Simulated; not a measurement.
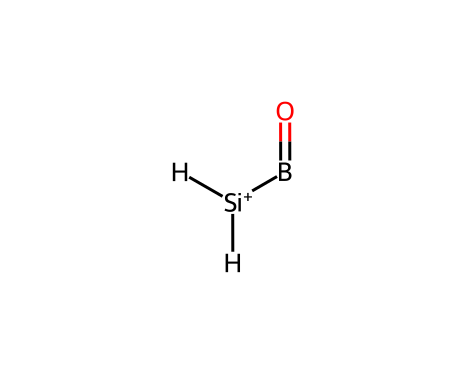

(Drawn from a calculation with the program.)

2D structure. Charge +1, singlet.

Give its SMILES.

O=B[SiH2+]

What is the molecular formula?

BH2OSi, charge +1.

The PBE0-D4/def2-TZVP relaxation behind this (5 atoms in its input) needed 7.5 s of wall time on 2 threads of Arm Neoverse V2. The host was shared, and the program was a development build.
